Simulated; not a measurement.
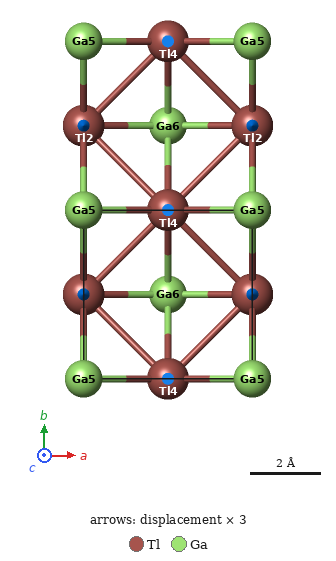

A relaxation of crystalline Tl$_{2}$Ga (built on the tetragonal zirconia_137 type) (coarse preliminary run). The starting structure is drawn; blue arrows show the displacements (the part carried along by the change of the cell is left out), 3 times their true length.

A ball-and-stick model of the cell of the calculation, repeated 1 × 2 × 1 with one cell outlined, seen along the c axis.

Case: tetragonal zirconia type (P4_2/nmc, No. 137).

Theory: DFT PBE, scalar-relativistic, plane waves, PAW.

Input file:
```yaml
crystal:
  lattice:
    - [4.8262155284, 0.0, 0.0]
    - [0.0, 4.8262155284, 0.0]
    - [0.0, 0.0, 6.947892937]
  atoms:
    - { symbol: Tl, position: [0.0, 0.5, 0.203] }
    - { symbol: Tl, position: [0.0, 0.5, 0.703] }
    - { symbol: Tl, position: [0.5, 0.0, 0.297] }
    - { symbol: Tl, position: [0.5, 0.0, 0.797] }
    - { symbol: Ga, position: [0.0, 0.0, 0.0] }
    - { symbol: Ga, position: [0.5, 0.5, 0.5] }
basis:
  ecutwfc: 420
kpoints:
  mp_grid: { grid: [4, 4, 4] }
hamiltonian:
  xc: pbe
scf:
  occupations: { method: gaussian, width: 0.1 }
  lower_state_search: "off"
output:
  forces: true
  stress: true
  eigenvalues: true
relax:
  adjacent_minimum: "off"
  f_tol: 0.04
  max_steps: 70
  cell: { stress_tol: 0.4 }
```

Command:
```bash
dft run input.yaml --threads 1 --pin off --max-ram 2560MiB --backend cpu --events-out ev --progress --plain --runs-dir out
```

### What did the optimiser do to the structure, and how much energy did it gain?

The largest moves relative to the cell, 0.30 Å, are those of Tl1, Tl2, Tl3 and Tl4. Tl4 goes along −c. Ga stays in place. The drawn cell changes as follows: a = b 4.826 → 5.073 Å (+5.1 %), c 6.948 → 6.951 Å (0.0 %); the volume changes by +10.6 %. Some distances before and after: Tl1–Ga5 2.795 → 3.061 Å, Tl1–Tl3 3.475 → 3.588 Å, Tl1–Ga6 3.175 → 3.088 Å. The space group, which depends on the tolerance, stays P4_2/nmc (No. 137). After 4 accepted moves (5 points after the start) the energy has fallen by 60.2 meV per atom. The largest force component goes from 0.3 to 0.0082 eV/Å. The pressure goes from 4.47 to 0.03 GPa. The SCF was repeated once at an unchanged geometry on a basis and grid sized afresh for the cell, which shifted the energy by 0.6 meV per atom at most.

The PBE cell relaxation behind this (6 atoms in its input) took 65 s of wall time on one thread of Arm Neoverse V1, with a peak memory of 0.46 GiB. The host was shared, and the program was a development build.
